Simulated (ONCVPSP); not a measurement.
# An ONCV potential for germanium, from input to tests

Aim: build the potential from the settings below, then test how well it stands in for the atom: other configurations, scattering, ghost states and the plane-wave cutoff that it needs.

The numbers are computed with ONCVPSP 4.0.1.1 (patched build) (PBE, scalar-relativistic, spin-unpolarised reference atom).

15 further runs of the same task are left out: 4 that didn't finish, 11 set aside as unsound or not needed.

**1. The design**

The settings as typed:

```json
{
 "element": "germanium (Ge, Z = 32)",
 "type": "optimised norm-conserving Vanderbilt (ONCV)",
 "frozen core": "[Ar] 3d10",
 "valence charge": "4",
 "reference configuration": "4s2 4p2",
 "partial waves": "4s: rc 1.35 bohr, ncon 3, nbas 8, qcut 4.3 1/bohr, 3 projectors, debl 1.2 Ha; 4p: rc 2.20 bohr, ncon 3, nbas 7, qcut 3.7 1/bohr, 2 projectors, debl 2 Ha; d scattering state at 0.31 Ha: rc 2.05 bohr, ncon 3, nbas 6, qcut 4.3 1/bohr, 2 projectors, debl 1.2 Ha",
 "local potential": "polynomial inside 1.20 bohr (lpopt 5, dvloc0 2 Ha)",
 "core correction": "Teter function, fcfact 4.75, rcfact 1.35"
}
```

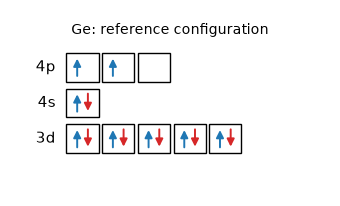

The outer shells as boxes. The arrows follow Hund's rule for the drawing; the calculation itself is spin-unpolarised.

The nodes and maxima of the atom's own shells, from an earlier all-electron run, set the scale for the radii.

All-electron outer shells of the reference configuration (PBE, scalar-relativistic, ld1.x):

```tsv
shell	level (eV)	outermost node (bohr)	outermost maximum (bohr)
3p	-115.62	0.23	0.54
3d	-29.31	–	0.50
4s	-11.73	0.77	1.75
4p	-3.90	0.82	2.22
```

**2. The generation run**

Ge.dat reads:

```
# ATOM AND REFERENCE CONFIGURATION
# atsym  z   nc   nv     iexc    psfile
  Ge 32.00    6    2        4      upf
#
#   n    l    f
    1    0    2.00
    2    0    2.00
    2    1    6.00
    3    0    2.00
    3    1    6.00
    3    2   10.00
    4    0    2.00
    4    1    2.00
#
# PSEUDOPOTENTIAL AND OPTIMIZATION
# lmax
    2
#
#   l,   rc,      ep,       ncon, nbas, qcut
    0    1.35    0.00    3    8    4.30
    1    2.20    0.00    3    7    3.70
    2    2.05    0.31    3    6    4.30
#
# LOCAL POTENTIAL
# lloc, lpopt,  rc(5),   dvloc0
    4    5    1.20    2.00
#
# VANDERBILT-KLEINMAN-BYLANDER PROJECTORs
# l, nproj, debl
    0    3    1.20
    1    2    2.00
    2    2    1.20
#
# MODEL CORE CHARGE
# icmod, fcfact, rcfact
    3    4.75    1.35
#
# LOG DERIVATIVE ANALYSIS
# epsh1, epsh2, depsh
   -2.00    5.00    0.02
#
# OUTPUT GRID
# rlmax, drl
    6.00    0.01
#
# TEST CONFIGURATIONS
# ncnf
    4
# nvcnf
#   n    l    f
    2
    4    0    2.00
    4    1    1.00
#
    2
    4    0    2.00
    4    1    0.00
#
    2
    4    0    1.00
    4    1    0.00
#
    2
    4    0    1.00
    4    1    2.00
#
```

On the command line:

```bash
$ oncvpsp.x < Ge.dat > Ge.out
```

Output in Ge.out (without the consistency checks and plot data):

```text
ONCVPSP  (Optimized Norm-Conservinng Vanderbilt PSeudopotential)
scalar-relativistic version 4.0.1.1, modified

#   n    l    f        energy (Ha)
    1    0    2.00    -4.0281571E+02
    2    0    2.00    -5.0412488E+01
    2    1    6.00    -4.4051811E+01
    3    0    2.00    -6.1919266E+00
    3    1    6.00    -4.2489733E+00
    3    2   10.00    -1.0771536E+00
    4    0    2.00    -4.3112376E-01
    4    1    2.00    -1.4315416E-01

Reference configufation results
  iterations    25
  all-electron total energy (Ha)   -2.09883316D+03

Begin loop to  construct optimized pseudo wave functions
and semi-local pseudopoentials for all angular momenta

   Wellstate for l =  0  n =  5
     eigenvalue =   0.7689
     asymptotic potential =   1.2689
     half-point radius =  3.5516

   Wellstate for l =  0  n =  6
     eigenvalue =   1.9689
     asymptotic potential =   2.4689
     half-point radius =  3.8509

Calculating optimized projector #   1

 for l=   0

    Fraction of norm inside rc  0.150172
    Optimizing pswf for qcut=   4.29 a_B^-1,  ecut=   9.20 Ha
    Residual kinetic energy error=  5.95D-04 Ha

    Energy error per electron        Cutoff
         Ha          eV             Ha
         0.01000     0.27211        5.73
         0.00100     0.02721        8.60
         0.00010     0.00272       48.88
         0.00001     0.00027      140.46

Calculating optimized projector #   2

 for l=   0

    Fraction of norm inside rc  0.098993
    Optimizing pswf for qcut=   4.29 a_B^-1,  ecut=   9.20 Ha
    Residual kinetic energy error=  4.26D-03 Ha

    Energy error per electron        Cutoff
         Ha          eV             Ha
         0.01000     0.27211        7.83
         0.00100     0.02721       11.72
         0.00010     0.00272       71.70
         0.00001     0.00027      161.65

Calculating optimized projector #   3

 for l=   0

    Fraction of norm inside rc  0.075322
    Optimizing pswf for qcut=   4.29 a_B^-1,  ecut=   9.20 Ha
    Residual kinetic energy error=  1.33D-02 Ha

    Energy error per electron        Cutoff
         Ha          eV             Ha
         0.01000     0.27211        9.74
         0.00100     0.02721       14.45
         0.00010     0.00272       61.11
         0.00001     0.00027      206.11

   Wellstate for l =  1  n =  6
     eigenvalue =   1.8568
     asymptotic potential =   2.3568
     half-point radius =  4.3561

Calculating optimized projector #   1

 for l=   1

    Fraction of norm inside rc  0.326457
    Optimizing pswf for qcut=   3.71 a_B^-1,  ecut=   6.87 Ha
    Residual kinetic energy error=  9.06D-05 Ha

    Energy error per electron        Cutoff
         Ha          eV             Ha
         0.01000     0.27211        1.78
         0.00100     0.02721        2.78
         0.00010     0.00272        6.89
         0.00001     0.00027       31.85

Calculating optimized projector #   2

 for l=   1

    Fraction of norm inside rc  0.136262
    Optimizing pswf for qcut=   3.71 a_B^-1,  ecut=   6.87 Ha
    Residual kinetic energy error=  1.65D-03 Ha

    Energy error per electron        Cutoff
         Ha          eV             Ha
         0.01000     0.27211        4.33
         0.00100     0.02721        7.42
         0.00010     0.00272       24.98
         0.00001     0.00027       43.47

   Wellstate for l =  2  n =  4
     eigenvalue =   0.3100
     asymptotic potential =   0.8100
     half-point radius =  4.7478

   Wellstate for l =  2  n =  5
     eigenvalue =   1.5100
     asymptotic potential =   2.0100
     half-point radius =  3.8714

Calculating optimized projector #   1

 for l=   2

    Fraction of norm inside rc  0.113429
    Optimizing pswf for qcut=   4.29 a_B^-1,  ecut=   9.20 Ha
    Residual kinetic energy error=  7.20D-04 Ha

    Energy error per electron        Cutoff
         Ha          eV             Ha
         0.01000     0.27211        2.76
         0.00100     0.02721        8.40
         0.00010     0.00272       30.57
         0.00001     0.00027       61.70

Calculating optimized projector #   2

 for l=   2

    Fraction of norm inside rc  0.262658
    Optimizing pswf for qcut=   4.29 a_B^-1,  ecut=   9.20 Ha
    Residual kinetic energy error=  7.72D-02 Ha

    Energy error per electron        Cutoff
         Ha          eV             Ha
         0.01000     0.27211       34.91
         0.00100     0.02721       55.82
         0.00010     0.00272      102.25

Construct Vanderbilt / Kleinmman-Bylander projectors

B matrix Hermiticity error, ll=   0
   1   2    6.5180E-05
   1   3   -1.2388E-04
   2   3    5.4082E-05

  Orthonormal projector coefficients  1.3337E+02 -1.1016E+01  3.1013E+00

B matrix Hermiticity error, ll=   1
   1   2   -8.2005E-05

  Orthonormal projector coefficients  3.7803E+00  5.4882E-01

B matrix Hermiticity error, ll=   2
   1   2    4.7975E-05

  Orthonormal projector coefficients  2.3094E+02  7.5899E-01

Model core correction analysis
  based on d2Exc/dn_idn_j

d2excae - all-electron derivatives

   -3.187473D-02   -2.444178D-02
   -2.444037D-02   -2.623767D-02

d2excps - pseudofunction derivatives with no core correction

   -4.152940D-02   -2.802168D-02
   -2.802453D-02   -2.747180D-02

rms 2nd derivative error    5.486293E-03

rmatch, rhocmatch    1.5203    0.6850

Teter function model core charge with specified parameters

d2excps - pseudofunction derivatives with core correction

   -3.216104D-02   -2.421832D-02
   -2.421808D-02   -2.600890D-02

rms 2nd derivative error    2.416897E-04

Pseudoatom total energy   -3.845278

Diagnostic tests using Vanderbilt-Kleinman-Bylander pseudopotentials
  1 or more projectors used as specified by nproj input data

   l    rcore       rmatch      e in        delta e   norm test  slope test

   0   1.3570048   1.3982064  -0.4311238  -0.0000646   0.9999183   1.0002662
run_diag: lschvkbbe ERROR   2   1   0  60  7.68876245E-01  6.41988620E-01
   0   1.3570048   1.3982064   0.7688762  -0.1268876   0.0707781   0.1092623
run_diag: lschvkbbe ERROR   3   1   0  60  1.96887624E+00  1.72198861E+00
   0   1.3570048   1.3982064   1.9688762  -0.2468876   0.1614378   0.2019105

   1   2.2030168   2.2699052  -0.1431542   0.0000169   1.0000524   1.0020239
   1   2.2030168   2.2699052   1.8568458   0.0000279   1.0001503   1.0001503

   2   2.0504163   2.1126714   0.3100000  -0.0002873   0.9994966   0.9994966
   2   2.0504163   2.1126714   1.5100000   0.0008627   0.9999024   0.9999024

 Testing for bound ghosts
   n   l    E NL Schr. Eq   E Basis Diag.   E Cutoff

       0                       -6.272888    241.30  WARNING - GHOST(-)
   1   0       -0.431188       -0.394075    241.30

   2   1       -0.143137       -0.135584     45.49

 Testing for highly-localized positive-energy ghosts
       l    <radius>/rc     E Basis Diag.   E Cutoff

       0        0.342169      299.967877    241.30  WARNING - GHOST(+)

       2        0.899730       12.667635     43.04  WARNING - GHOST(+)

       2        0.393015       27.467076     43.04  WARNING - GHOST(+)

       2        0.748295      220.707524     43.04  WARNING - GHOST(+)

Test configuration 0

   n   l     f        eae           eps        diff
   1   0  2.0000 -402.81570560
   2   0  2.0000  -50.41248757
   2   1  6.0000  -44.05181077
   3   0  2.0000   -6.19192659
   3   1  6.0000   -4.24897334
   3   2 10.0000   -1.07715362
   4   0  2.0000   -0.43112376   -0.43118834   -6.46D-05
   4   1  2.0000   -0.14315416   -0.14313730    1.69D-05

    Total energies and differences
      AE_ref= -2.09883316D+03  AE_tst= -2.09883316D+03  dif=  0.00D+00
      PS_ref= -3.84527766D+00  PS_tst= -3.84527766D+00  dif= -4.44D-16
      PSP excitation error=  4.44D-16

Test configuration 1

   n   l     f        eae           eps        diff
   1   0  2.0000 -403.15060002
   2   0  2.0000  -50.74465659
   2   1  6.0000  -44.38432619
   3   0  2.0000   -6.52362329
   3   1  6.0000   -4.58069972
   3   2 10.0000   -1.40818962
   4   0  2.0000   -0.72980429   -0.73107249   -1.27D-03
   4   1  1.0000   -0.41315242   -0.41377087   -6.18D-04

    Total energies and differences
      AE_ref= -2.09883316D+03  AE_tst= -2.09855959D+03  dif=  2.74D-01
      PS_ref= -3.84527766D+00  PS_tst= -3.57150445D+00  dif=  2.74D-01
      PSP excitation error= -2.03D-04

Test configuration 2

   n   l     f        eae           eps        diff
   1   0  2.0000 -403.55957955
   2   0  2.0000  -51.14734444
   2   1  6.0000  -44.78776752
   3   0  2.0000   -6.92516083
   3   1  6.0000   -4.98220147
   3   2 10.0000   -1.80786425
   4   0  2.0000   -1.07491036   -1.08037780   -5.47D-03

    Total energies and differences
      AE_ref= -2.09883316D+03  AE_tst= -2.09799220D+03  dif=  8.41D-01
      PS_ref= -3.84527766D+00  PS_tst= -3.00202446D+00  dif=  8.43D-01
      PSP excitation error= -2.30D-03

Test configuration 3

   n   l     f        eae           eps        diff
   1   0  2.0000 -404.08879965
   2   0  2.0000  -51.66384468
   2   1  6.0000  -45.30535013
   3   0  2.0000   -7.44173834
   3   1  6.0000   -5.49827965
   3   2 10.0000   -2.31871468
   4   0  1.0000   -1.48670540   -1.49874379   -1.20D-02

    Total energies and differences
      AE_ref= -2.09883316D+03  AE_tst= -2.09671363D+03  dif=  2.12D+00
      PS_ref= -3.84527766D+00  PS_tst= -1.71438273D+00  dif=  2.13D+00
      PSP excitation error= -1.14D-02

Test configuration 4

   n   l     f        eae           eps        diff
   1   0  2.0000 -403.21702464
   2   0  2.0000  -50.80837881
   2   1  6.0000  -44.44803262
   3   0  2.0000   -6.58942677
   3   1  6.0000   -4.64628796
   3   2 10.0000   -1.47187159
   4   0  1.0000   -0.76580823   -0.76782190   -2.01D-03
   4   1  2.0000   -0.44188817   -0.44316897   -1.28D-03

    Total energies and differences
      AE_ref= -2.09883316D+03  AE_tst= -2.09823926D+03  dif=  5.94D-01
      PS_ref= -3.84527766D+00  PS_tst= -3.25043980D+00  dif=  5.95D-01
      PSP excitation error= -9.40D-04
```

Wall time 5.8 s (1 thread of Neoverse-N1, shared host).

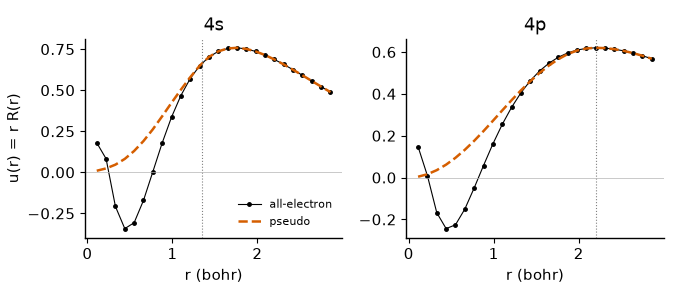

Bound waves of the atom and their pseudo partners (4s, 4p), with the matching radii dotted. The curves join 26 sampled radii, too few to resolve the innermost nodes.

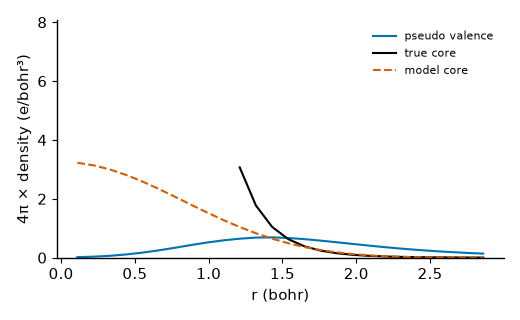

Valence density, true core and model core. The true core is left out near the nucleus, where the program caps it.

**3. The configuration tests of the same run**

The tests as a table, with energies relative to 4s2 4p2.

| valence configuration | charge | ΔE all-electron (eV) | error AE − PS (meV) |
| --- | --- | --- | --- |
| 4s2 4p1 | +1 | 7.444 | -5.5 |
| 4s2 4p0 | +2 | 22.884 | -63 |
| 4s1 4p0 | +3 | 57.674 | -310 |
| 4s1 4p2 | +1 | 16.161 | -26 |

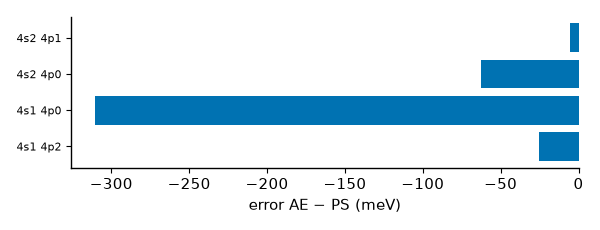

Error of the potential in each test configuration.

**4. Does it scatter like the atom?**

Taken from the files of the generation run. The phase is arctan(r·R′/R) of the radial function R, unwrapped, with energies in Ha. A pole is an energy at which the radial function vanishes at the test radius. The pseudo phase is shifted by a multiple of π to meet the all-electron one at the reference energy. Levels narrower than the energy grid can be missing from the poles. The last column is the largest difference on the grid between −0.5 and +0.5 Ha.

| channel | radius (bohr) | reference (Ha) | poles AE | poles PS | window around the reference with phases within 0.05 rad (Ha) | largest difference near zero (rad) |
| --- | --- | --- | --- | --- | --- | --- |
| s | 1.37 | -0.43 | none | none | the whole range | 0.000 |
| p | 2.23 | -0.14 | 1.15 | 1.15 | below 2.9 | 0.000 |
| d | 2.08 | 0.31 | -1.03, 2.80 | 2.60 | -0.6 to 2.8 | 0.022 |

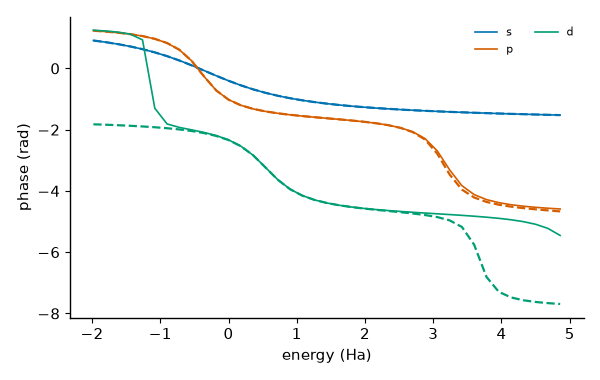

All-electron (solid) and pseudo (dashed) phases against energy.

**5. Convergence and ghost test**

Read off the output, the cutoffs (Ha) at which the residual kinetic energy of the hardest occupied pseudo-wave falls to 1 and 0.1 mHa per electron: 8.6 Ha and 49 Ha.

The program's own ghost test: GHOST(-) flagged for s at -170.7 eV; GHOST(+) flagged for s at 8162.5 eV, d at 344.7 eV, d at 747.4 eV, d at 6005.8 eV.

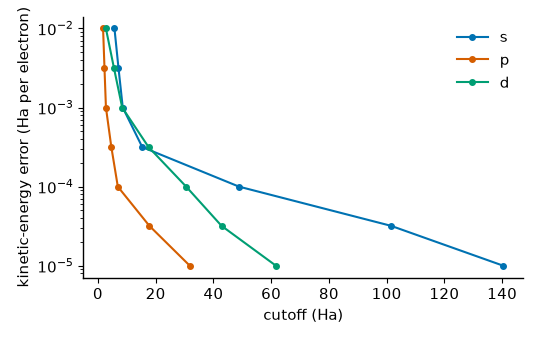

Convergence profile of the first projector's wave in each channel.

**6. Results**

| quantity | value |
| --- | --- |
| cutoffs for 1 and 0.1 mHa per electron, occupied waves | 8.6 Ha and 49 Ha |
| bound ghosts | s at -170.69 eV |
| GHOST(+) flags | d at 345 eV, d at 747 eV (2 near or above the test basis's cutoff) |
| largest test error (AE − PS) | -310 meV, for 4s1 4p0 |
| largest phase difference near zero energy, channels read | 0.022 rad |
| rms error of d²Exc/dn², without and with the model core | 5.49 and 0.24 mHa |

What this shows: A bound ghost (s) makes it unfit for use: electrons can fall into a state that the atom doesn't have. Close by lies the frozen 3s level (-168.5 eV). The worst unpolarised test, 4s1 4p0, is off by 310 meV on 57.7 eV; by total energies transferability rates as poor. That test lies far up in energy; among those under 40 eV, nearer to bonding, the largest error is 63 meV. By its cutoff, 8.6 Ha for the looser tolerance, it is soft on the atom at that tolerance. The tighter tolerance needs 49 Ha, and converged work needs a cutoff nearer that. At the looser tolerance the 4s wave is the slowest; 4p needs 3 Ha. Near zero energy the phases of the channels with partial waves agree within 0.022 rad. The program also flags highly localised states, GHOST(+) (d). All of this concerns the isolated atom, not yet a solid.
